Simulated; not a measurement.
The crystal is H6PbCBr3N (CH3NH3PbBr3).

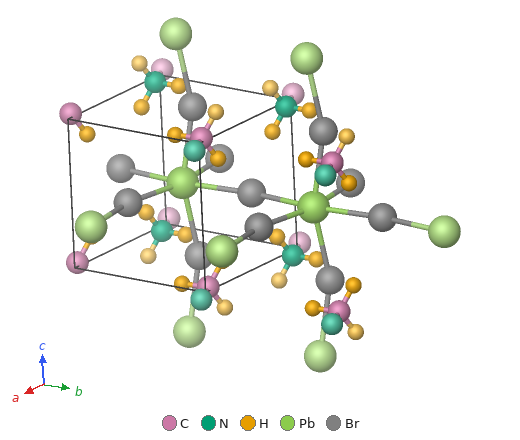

The structure (carbon pink, nitrogen teal, hydrogen orange, lead green, bromine grey). 1×2×1 cells are drawn. Some periodic images of atoms are drawn too.

The structure was built from a prototype and need not be the compound's stable phase.

```xyz
12
Lattice="5.8217 0.0333 0.0019 0.0333 5.9397 -0.0024 0.0019 -0.0024 5.7564" Properties=species:S:1:pos:R:3 pbc="T T T"
C     5.3009    5.6928    5.7546
N     0.7754    0.3612    0.0014
H     5.4344    4.6031    5.7505
H     1.3645    6.0327    4.9089
H     4.7231    0.0665    4.8558
H     0.7290    1.3994    0.0054
H     4.7205    0.0620    0.9038
H     1.3623    6.0290    0.8435
Pb    2.8414    2.9275    2.8778
Br    2.4607    3.2507   -0.0005
Br    2.5670   -0.0660    2.8776
Br   -0.1250    2.4743    2.8764
```

The structure was relaxed with PBEsol-D3(BJ). The runs that relaxed it are not among those shown. Spin-orbit coupling is left out unless a run names it. PAW set soft_2, made with PBE.

Gaps computed with an electronic-structure code without a self-energy: PBEsol 2.00 eV and HSE06 2.68 eV.

Q: Estimate the G0W0@PBEsol gap with 4×4×4 mesh, 830 empty bands, screening to 150 eV, default PAW files.

About 3.14 eV: on its mesh the run moves the gap from 2.00 eV by +1.14 eV. Among the scalar-relativistic levels given, HSE06 is nearest (−0.46 eV). Bands and cutoff are finite, so the gap is not at the basis limit. The miss can reach some tenths of an eV and take either sign; the mesh is an error of its own. Where an edge is built on 6p states of lead, bismuth or thallium, scalar-relativistic gaps usually stand too wide, by a few tenths to over one eV. The many-body steps are scalar-relativistic: spin-orbit coupling is not in them.

Measured cost of the runs behind these results (H6PbCBr3N, 12 atoms, k-mesh 4×4×4, cutoff 420 eV), all on 1 × NVIDIA H100 80GB HBM3 (shared by up to 6 runs) with 3 threads of AMD EPYC 7R13 (Zen 3), shared host:

| run | level | empty bands | screening cutoff | frequencies | wall time |
| --- | --- | --- | --- | --- | --- |
| SCF and bands | PBEsol | – | – | – | 15 s |
| G0W0 | PBEsol | 830 | 150 eV | contour deformation | 3.7 min |
| SCF and bands | HSE06 | – | – | – | 53 s |

[Paths, hosts, dates, memory and timing lines, banners, echoed tables and standing remarks are left out of the program output.]

[Logs are printed without paths, hosts, clocks, repeated set-up lines and the standing remarks that a program may print on its own settings, such as how far it seeks lower states.]

[Runs of the session that timed out or met a known fault of the program may be left out.]

[Cells called generated may have been cut or substituted from an entry of the Crystallography Open Database or the Materials Project.]

[Hosts, paths, dates, database ids (printed as entryN), source tags and the programs' standing remarks are cut or masked in the printed files.]
